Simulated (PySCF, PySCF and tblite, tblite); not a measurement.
# C4H10SSi: a path driven as ring inversion, and NMR exchange

How fast is ring inversion in C4H10SSi (`C1C[SiH2]CSC1`), and when do the exchanging lines merge?

Programs: PySCF 2.14.0 with density-fitted response routines of our own, and tblite 0.8.0. All values are computed, except where a source is named. Atoms count from 0 throughout.

## Step 1: The molecule as given

16 atoms, charge 0, multiplicity 1; geometry from: force field or distance geometry start.

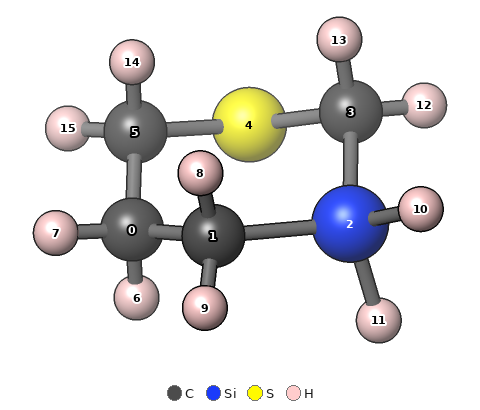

The starting geometry (carbon dark grey, silicon blue, sulfur yellow, hydrogen pink), atoms numbered.

## Step 2: GFN2-xTB relaxation, start minimum

Job settings and geometry (Å):

```
{"job": {"xc": "GFN2-xTB", "basis": "xTB", "kind": "relax"}, "charge": 0, "multiplicity": 1}
C     -1.460400     0.296300    -0.014800
C     -0.793300    -1.050100     0.215600
Si     0.909700    -1.229600    -0.579500
C      1.836500     0.320800    -0.149900
S      0.847000     1.782800    -0.568800
C     -0.649200     1.504700     0.445500
H     -1.729700     0.413300    -1.078400
H     -2.412400     0.306100     0.540400
H     -0.664700    -1.209800     1.305900
H     -1.445600    -1.857400    -0.132900
H      1.583900    -2.440800    -0.068800
H      0.733700    -1.366800    -2.052200
H      2.778600     0.363500    -0.677600
H      2.073900     0.350800     0.924500
H     -0.353700     1.416000     1.500700
H     -1.261800     2.409000     0.378900
```

Launch:

```console
$ OMP_NUM_THREADS=1 python ens_run.py task.json out
```

The driver reads the study from task.json and runs its stages one after another.

What it wrote:

```text
step      E/eV     max force
  0    -506.82043    1.466
  1    -506.86827    0.556
  2    -506.88294    0.284
  3    -506.89327    0.271
  4    -506.90258    0.333
  5    -506.90913    0.234
  6    -506.91284    0.123
  7    -506.91465    0.122
  8    -506.91601    0.122
  9    -506.91762    0.114
 10    -506.91897    0.079
 11    -506.91986    0.074
 12    -506.92053    0.069
 13    -506.92131    0.078
 14    -506.92232    0.083
 15    -506.92340    0.085
 16    -506.92426    0.071
 17    -506.92484    0.062
 18    -506.92531    0.061
 19    -506.92572    0.050
 20    -506.92605    0.043
 21    -506.92627    0.042
 22    -506.92643    0.035
 23    -506.92654    0.031
 24    -506.92663    0.024
 25    -506.92670    0.021
 26    -506.92676    0.022
 27    -506.92681    0.017
 28    -506.92684    0.016
 29    -506.92687    0.017
 30    -506.92690    0.015
 31    -506.92693    0.016
 32    -506.92695    0.011
 33    -506.92697    0.010
 34    -506.92699    0.009
 35    -506.92700    0.013
 36    -506.92702    0.013
 37    -506.92704    0.011
 38    -506.92706    0.011
 39    -506.92708    0.011
 40    -506.92710    0.010
 41    -506.92711    0.012
 42    -506.92713    0.010
 43    -506.92715    0.011
 44    -506.92716    0.010
 45    -506.92717    0.008
 46    -506.92718    0.008
 47    -506.92719    0.008
 48    -506.92719    0.006
 49    -506.92720    0.004
 50    -506.92720    0.005
 51    -506.92721    0.005
 52    -506.92721    0.005
 53    -506.92721    0.006
 54    -506.92722    0.005
 55    -506.92722    0.006
 56    -506.92723    0.006
 57    -506.92723    0.004
 58    -506.92723    0.003
 59    -506.92724    0.004
 60    -506.92724    0.005
 61    -506.92724    0.005
 62    -506.92724    0.003
```

It took 0.43 s on 1 thread of Intel Xeon Platinum 8488C, shared host.

Relaxing gained 0.107 eV and moved the atoms by 0.07 Å on average (rms).

## Step 3: Relaxed scan, ring torsion 1 driven

Job settings and geometry (Å):

```
{"job": {"xc": "GFN2-xTB", "basis": "xTB", "coordinate": [["t", [0, 1, 2, 3], 1.0]], "kind": "drive"}, "charge": 0, "multiplicity": 1}
C     -1.476386     0.283380    -0.031779
C     -0.822402    -1.067540     0.254754
Si     0.877080    -1.247960    -0.584309
C      1.846715     0.326045    -0.136497
S      0.832275     1.773283    -0.582644
C     -0.633074     1.454406     0.449976
H     -1.651971     0.391960    -1.104321
H     -2.448141     0.333843     0.470274
H     -0.718597    -1.184465     1.336425
H     -1.491646    -1.861924    -0.078186
H      1.584107    -2.418384    -0.055843
H      0.726601    -1.296129    -2.039757
H      2.763742     0.430969    -0.709828
H      2.096388     0.409685     0.920570
H     -0.289018     1.299276     1.474142
H     -1.203271     2.382500     0.405614
```

What it wrote:

```text
point  coordinate     E/eV
  0     36.000     -506.90088
  1     21.900     -506.84662
  2      7.700     -506.78400
  3     -6.800     -506.73661
  4    -21.300     -506.71810
  5    -35.700     -506.72796
  6    -50.100     -506.77052
```

Run time: 2 s. Hardware: 1 thread of Intel Xeon Platinum 8488C, shared host.

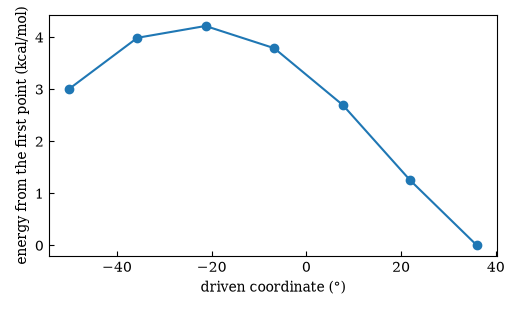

Energy along the scan.

## Step 4: Relaxed scan, ring torsion 4 driven

Job settings and geometry (Å):

```
{"job": {"xc": "GFN2-xTB", "basis": "xTB", "coordinate": [["t", [3, 4, 5, 0], 1.0]], "kind": "drive"}, "charge": 0, "multiplicity": 1}
C     -1.515387     0.237342     0.338847
C     -0.919562    -0.940341    -0.439409
Si     0.908161    -1.265105    -0.031603
C      1.795444     0.359493    -0.513550
S      0.581624     1.681907    -0.845754
C     -0.531604     1.383656     0.564708
H     -2.388015     0.614834    -0.199723
H     -1.855186    -0.104925     1.319810
H     -1.534555    -1.824402    -0.273225
H     -0.980931    -0.716384    -1.506981
H      1.104900    -1.514849     1.402101
H      1.428748    -2.372230    -0.834541
H      2.365729     0.259553    -1.433916
H      2.472038     0.725341     0.258196
H      0.112975     1.188560     1.422457
H     -1.061426     2.321058     0.732180
```

What it wrote:

```text
point  coordinate     E/eV
  0    -67.600     -506.73939
  1    -54.000     -506.64887
  2    -39.200     -506.75441
  3    -25.500     -506.78409
  4    -11.700     -506.78207
  5      2.100     -506.78328
  6     15.900     -506.78824
  7     29.700     -506.80449
  8     43.300     -506.80001
  9     56.900     -506.77470
 10     70.800     -506.74220
```

It took 3.7 s on 1 thread of Intel Xeon Platinum 8488C, shared host.

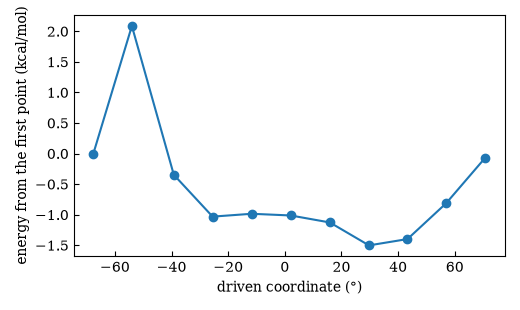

Energy along the scan.

## Step 5: Relaxed scan, ring torsion 2 driven

Job settings and geometry (Å):

```
{"job": {"xc": "GFN2-xTB", "basis": "xTB", "coordinate": [["t", [1, 2, 3, 4], 1.0]], "kind": "drive"}, "charge": 0, "multiplicity": 1}
C     -1.159425     0.386469     0.693066
C     -1.009359    -0.966018    -0.005957
Si     0.751290    -1.216509    -0.697757
C      1.818561     0.073952     0.201836
S      1.181500     1.770203    -0.022701
C     -0.628856     1.526504    -0.160855
H     -2.216282     0.572362     0.907440
H     -0.632185     0.377598     1.649555
H     -1.266087    -1.758460     0.698329
H     -1.739783    -1.027129    -0.814750
H      1.271825    -2.548863    -0.382021
H      0.797691    -0.953539    -2.139107
H      2.834761     0.105391    -0.183626
H      1.876345    -0.117929     1.273275
H     -1.042221     2.484629     0.154746
H     -0.872609     1.368023    -1.212723
```

What it wrote:

```text
point  coordinate     E/eV
  0    -42.900     -506.79196
  1    -29.200     -506.77010
  2    -15.400     -506.75982
  3     -1.500     -506.77010
  4     12.400     -506.80498
  5     26.100     -506.85473
  6     39.600     -506.90366
  7     52.900     -506.92640
```

It took 2.1 s on 1 thread of Intel Xeon Platinum 8488C, shared host.

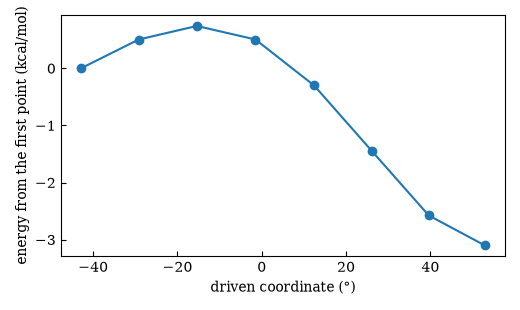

Energy along the scan.

## Step 6: Nudged elastic band, leg 1

Job settings and geometry (Å):

```
{"job": {"xc": "GFN2-xTB", "basis": "xTB", "kind": "neb"}, "charge": 0, "multiplicity": 1}
C     -1.476386     0.283380    -0.031779
C     -0.822402    -1.067540     0.254754
Si     0.877080    -1.247960    -0.584309
C      1.846715     0.326045    -0.136497
S      0.832275     1.773283    -0.582644
C     -0.633074     1.454406     0.449976
H     -1.651971     0.391960    -1.104321
H     -2.448141     0.333843     0.470274
H     -0.718597    -1.184465     1.336425
H     -1.491646    -1.861924    -0.078186
H      1.584107    -2.418384    -0.055843
H      0.726601    -1.296129    -2.039757
H      2.763742     0.430969    -0.709828
H      2.096388     0.409685     0.920570
H     -0.289018     1.299276     1.474142
H     -1.203271     2.382500     0.405614
```

What it wrote:

```text
image   E - E0 / eV
  0       0.0000
  1       0.0456
  2       0.1227
  3       0.1917
  4       0.2068
  5       0.1694
  6       0.1427
```

Wall time 1.5 s (1 thread of Intel Xeon Platinum 8488C, shared host).

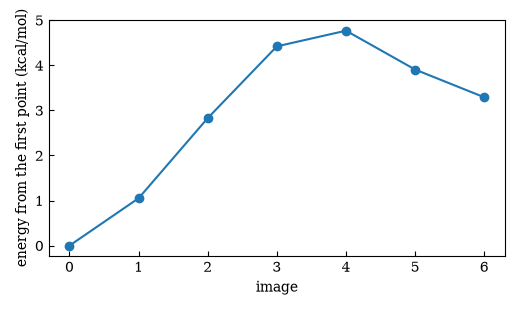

Energy along the band.

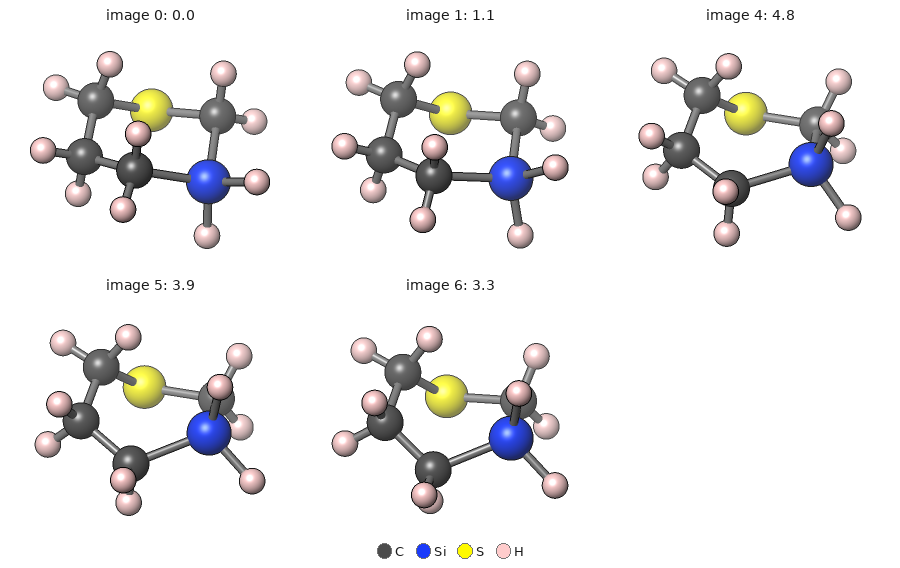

Images along the band, with energies in kcal/mol.

## Step 7: Saddle search, leg 1

Job settings and geometry (Å):

```
{"job": {"xc": "GFN2-xTB", "basis": "xTB", "kind": "saddle"}, "charge": 0, "multiplicity": 1}
C     -1.546995     0.328652     0.159030
C     -0.952405    -1.036087    -0.231833
Si     0.943689    -1.233928    -0.139850
C      1.830802     0.421974    -0.481971
S      0.660377     1.807494    -0.656193
C     -0.534768     1.356280     0.642020
H     -2.064783     0.758385    -0.701193
H     -2.290273     0.194826     0.949862
H     -1.400152    -1.814361     0.387719
H     -1.253649    -1.266536    -1.254413
H      1.347034    -1.687971     1.198108
H      1.355243    -2.200595    -1.162532
H      2.377643     0.392733    -1.421088
H      2.536945     0.693227     0.303063
H      0.031000     0.999843     1.503094
H     -1.039707     2.286064     0.906176
```

What it wrote:

```text
step      E/eV     max force
  0    -506.72044   0.0316
  1    -506.72105   0.0866
  2    -506.72100   0.0214
  3    -506.72129   0.0420
  4    -506.72226   0.0564
  5    -506.72322   0.0715
  6    -506.72455   0.0259
  7    -506.72552   0.0743
  8    -506.72504   0.0081
  9    -506.72570   0.0272
 10    -506.72533   0.0064
 11    -506.72570   0.0055
 12    -506.72614   0.0164
 13    -506.72649   0.0178
 14    -506.72672   0.0157
 15    -506.72679   0.0117
 16    -506.72680   0.0000
lowest wavenumbers (cm-1): -94.5 64.8 249.1 272.8 288.3 428.2
```

Run time: 5.2 s. Hardware: 1 thread of Intel Xeon Platinum 8488C, shared host.

Point group C1; 1 imaginary mode, 94i cm⁻¹, carried by C1, C0, H9, H8. It was not shown to link both ends.

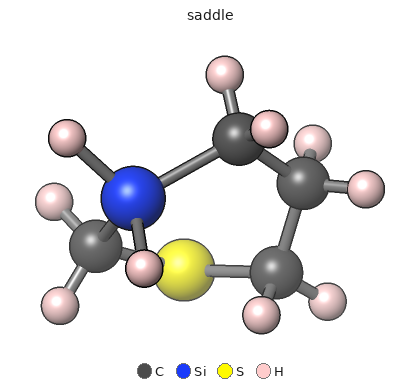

The saddle point.

## Step 8: Saddle search, leg 1

Job settings and geometry (Å):

```
{"job": {"xc": "GFN2-xTB", "basis": "xTB", "kind": "saddle"}, "charge": 0, "multiplicity": 1}
C     -1.543118     0.335914     0.130792
C     -0.959511    -1.052932    -0.182241
Si     0.941988    -1.236191    -0.197599
C      1.834396     0.431268    -0.456391
S      0.673767     1.821267    -0.646730
C     -0.538467     1.362317     0.632051
H     -2.007078     0.749591    -0.767037
H     -2.326464     0.241435     0.887901
H     -1.349907    -1.775095     0.536518
H     -1.337695    -1.377038    -1.152472
H      1.398641    -1.763903     1.096845
H      1.319577    -2.141112    -1.287521
H      2.435434     0.436367    -1.361895
H      2.491617     0.673275     0.378594
H      0.016106     1.003963     1.499593
H     -1.049286     2.290873     0.889593
```

What it wrote:

```text
step      E/eV     max force
  0    -506.71810   0.0272
  1    -506.71987   0.0675
  2    -506.71855   0.0213
  3    -506.71976   0.0348
  4    -506.72093   0.0493
  5    -506.72206   0.0533
  6    -506.72326   0.0281
  7    -506.72444   0.0834
  8    -506.72386   0.0088
  9    -506.72463   0.0279
 10    -506.72418   0.0073
 11    -506.72462   0.0064
 12    -506.72520   0.0171
 13    -506.72572   0.0185
 14    -506.72616   0.0157
 15    -506.72659   0.0250
 16    -506.72679   0.0136
 17    -506.72680   0.0014
lowest wavenumbers (cm-1): -94.2 64.6 249.2 272.8 288.3 428.2
```

Wall time 5.1 s (1 thread of Intel Xeon Platinum 8488C, shared host).

Point group C1; 1 imaginary mode, 94i cm⁻¹, carried by C1, C0, H9, H8. It was not shown to link both ends.

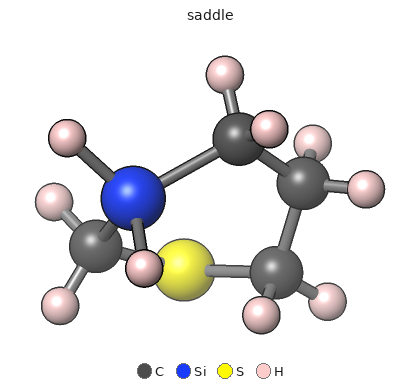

The saddle point.

## Step 9: Nudged elastic band, leg 2

Job settings and geometry (Å):

```
{"job": {"xc": "GFN2-xTB", "basis": "xTB", "kind": "neb"}, "charge": 0, "multiplicity": 1}
C     -1.515387     0.237342     0.338847
C     -0.919562    -0.940341    -0.439409
Si     0.908161    -1.265105    -0.031603
C      1.795444     0.359493    -0.513550
S      0.581624     1.681907    -0.845754
C     -0.531604     1.383656     0.564708
H     -2.388015     0.614834    -0.199723
H     -1.855186    -0.104925     1.319810
H     -1.534555    -1.824402    -0.273225
H     -0.980931    -0.716384    -1.506981
H      1.104900    -1.514849     1.402101
H      1.428748    -2.372230    -0.834541
H      2.365729     0.259553    -1.433916
H      2.472038     0.725341     0.258196
H      0.112975     1.188560     1.422457
H     -1.061426     2.321058     0.732180
```

What it wrote:

```text
image   E - E0 / eV
  0       0.0000
  1       0.0188
  2       0.0493
  3       0.0670
  4       0.0501
  5       0.0152
  6      -0.0007
```

Run time: 2.2 s. Hardware: 1 thread of Intel Xeon Platinum 8488C, shared host.

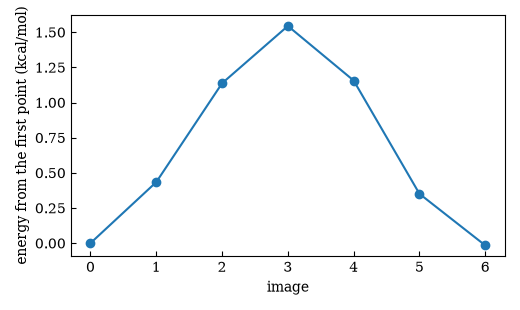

Energy along the band.

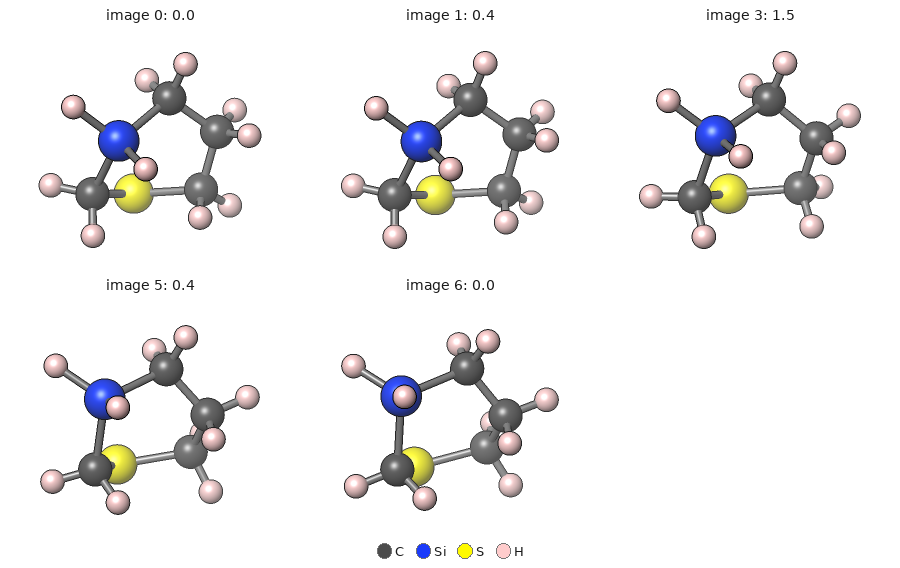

Images along the band, with energies in kcal/mol.

## Step 10: Saddle search, leg 2

Job settings and geometry (Å):

```
{"job": {"xc": "GFN2-xTB", "basis": "xTB", "kind": "saddle"}, "charge": 0, "multiplicity": 1}
C     -1.372957     0.183561     0.517229
C     -0.929673    -0.887129    -0.480834
Si     0.878943    -1.370762    -0.159360
C      1.826344     0.277022    -0.348799
S      0.686819     1.597422    -0.884284
C     -0.615853     1.515631     0.389593
H     -2.440527     0.377112     0.386675
H     -1.235848    -0.204849     1.529556
H     -1.597212    -1.744800    -0.397977
H     -1.040536    -0.494856    -1.493157
H      1.032551    -1.841522     1.223140
H      1.357633    -2.361617    -1.122607
H      2.568185     0.229663    -1.142546
H      2.328868     0.609047     0.558402
H     -0.155342     1.800175     1.337025
H     -1.291395     2.315902     0.087943
```

What it wrote:

```text
step      E/eV     max force
  0    -506.71754   0.0493
  1    -506.72659   0.0890
  2    -506.73222   0.1524
  3    -506.72983   0.0354
  4    -506.73325   0.0467
  5    -506.73604   0.0402
  6    -506.73691   0.0068
  7    -506.73692   0.0022
lowest wavenumbers (cm-1): -87.2 149.9 204.0 258.0 289.8 441.9
```

It took 3.5 s on 1 thread of Intel Xeon Platinum 8488C, shared host.

Point group C1; 1 imaginary mode, 87i cm⁻¹, carried by C5, C0, H14, H15. Steps downhill from it reached both ends.

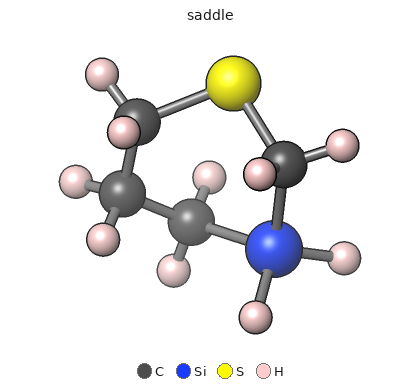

The saddle point.

## Step 11: Nudged elastic band, leg 4

Job settings and geometry (Å):

```
{"job": {"xc": "GFN2-xTB", "basis": "xTB", "kind": "neb"}, "charge": 0, "multiplicity": 1}
C     -1.161602     0.378768     0.692791
C     -1.005414    -0.972846    -0.006333
Si     0.756911    -1.216986    -0.695880
C      1.818721     0.082365     0.197330
S      1.171596     1.775174    -0.024381
C     -0.637384     1.521377    -0.161591
H     -2.219262     0.559270     0.907536
H     -0.633902     0.372175     1.649014
H     -1.260554    -1.766356     0.697244
H     -1.734097    -1.036275    -0.816509
H      1.285994    -2.544210    -0.372536
H      0.801259    -0.962113    -2.138757
H      2.833064     0.119212    -0.192474
H      1.882089    -0.108526     1.268600
H     -1.056365     2.477200     0.153697
H     -0.880077     1.360980    -1.213415
```

What it wrote:

```text
image   E - E0 / eV
  0       0.0000
  1       0.0250
  2       0.0185
  3       0.0443
  4       0.0312
  5      -0.0564
  6      -0.1211
```

Wall time 2.1 s (1 thread of Intel Xeon Platinum 8488C, shared host).

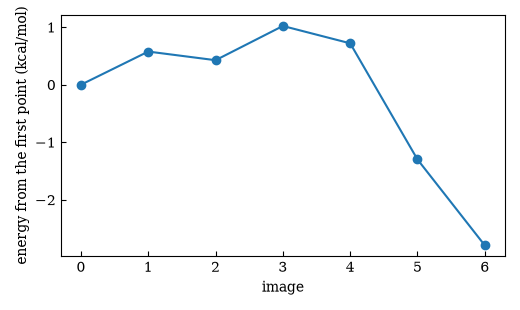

Energy along the band.

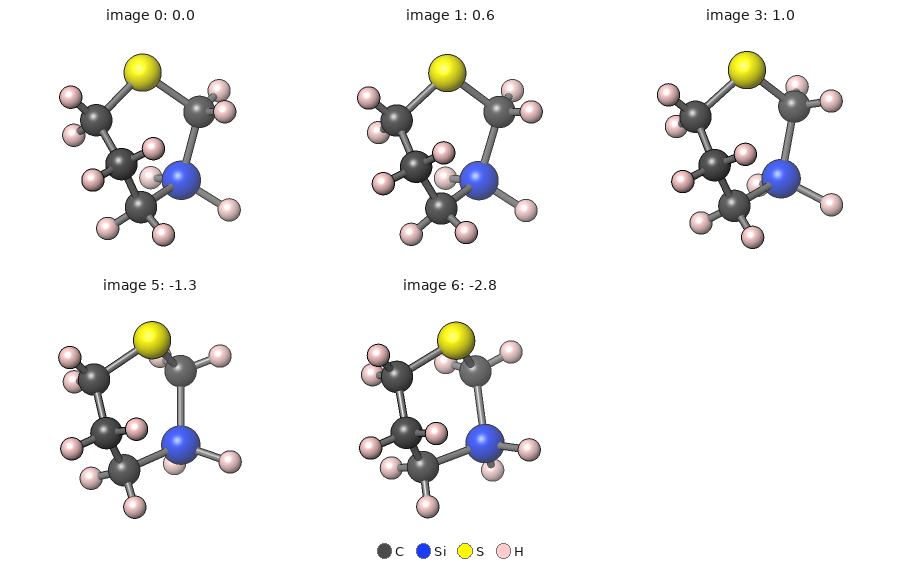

Images along the band, with energies in kcal/mol.

## Step 12: Saddle search, leg 4

Job settings and geometry (Å):

```
{"job": {"xc": "GFN2-xTB", "basis": "xTB", "kind": "saddle"}, "charge": 0, "multiplicity": 1}
C     -1.279624     0.366428     0.679301
C     -1.060224    -0.949828    -0.063526
Si     0.759479    -1.257411    -0.553667
C      1.913127     0.139286     0.049344
S      1.136556     1.748270     0.442301
C     -0.609716     1.531287    -0.033819
H     -2.352961     0.566201     0.757674
H     -0.886009     0.297588     1.695686
H     -1.432756    -1.770534     0.550521
H     -1.674412    -0.942782    -0.966587
H      1.252008    -2.493658     0.062931
H      0.858016    -1.322445    -2.017552
H      2.681184     0.348371    -0.694633
H      2.423917    -0.160803     0.963388
H     -1.062817     2.482094     0.246311
H     -0.665766     1.417936    -1.117673
```

What it wrote:

```text
step      E/eV     max force
  0    -506.76188   0.0158
  1    -506.76015   0.1049
  2    -506.76105   0.0258
  3    -506.76066   0.0266
  4    -506.76065   0.0093
  5    -506.76066   0.0010
lowest wavenumbers (cm-1): -97.8 84.4 240.9 275.3 318.4 445.3
```

Wall time 2.3 s (1 thread of Intel Xeon Platinum 8488C, shared host).

Point group C1; 1 imaginary mode, 98i cm⁻¹, carried by C3, H13, H12, Si2. Steps downhill from it reached both ends.

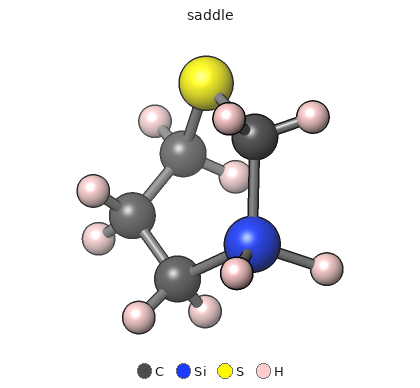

The saddle point.

(Continued in part 2 of 2.)
